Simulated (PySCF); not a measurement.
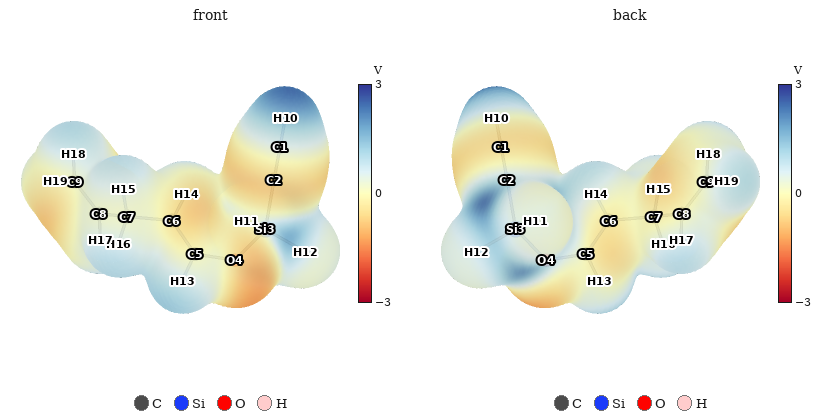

C₇H₁₀OSi. The electrostatic potential painted on the density surface at 0.004 e/bohr³, seen from the front and from behind; the colour scale runs from red (negative) to blue (positive).

Geometry: PBE0-D3(BJ)/def2-SVP.

Theory: PBE0/pcSseg-1, SCF density, gas phase, non-relativistic in PySCF 2.14.0.

```csv
atom,x (Å),y (Å),z (Å)
C,3.8374,-0.4986,0.6851
C,3.1974,-0.3891,-0.3440
Si,2.2458,-0.2320,-1.9025
O,0.9559,-1.3010,-1.9274
C,-0.1242,-1.3072,-1.1154
C,-0.3426,-0.5050,-0.0680
C,-1.5850,-0.5619,0.7706
C,-2.3944,0.6991,0.6758
C,-2.6810,1.5084,1.6958
H,4.4012,-0.5923,1.5968
H,1.7544,1.1689,-2.0289
H,3.0962,-0.6233,-3.0526
H,-0.8471,-2.0785,-1.4059
H,0.4009,0.2535,0.2053
H,-1.3238,-0.7464,1.8272
H,-2.2013,-1.4181,0.4430
H,-2.7465,0.9579,-0.3309
H,-2.3385,1.2877,2.7125
H,-3.2703,2.4186,1.5564
```

Q: Describe the electrostatic potential map.

A: The most negative region (about −1.3 V) lies over O4, the most positive (about +2.4 V) over Si3 and H10. O4 is a likely acceptor of a hydrogen bond.

The PBE0/pcSseg-1 NMR shielding run behind this (19 atoms in its input) took 99 s on one thread of Intel Xeon at 2.7 GHz, with a peak memory of 0.98 GiB. The host was shared with other jobs.
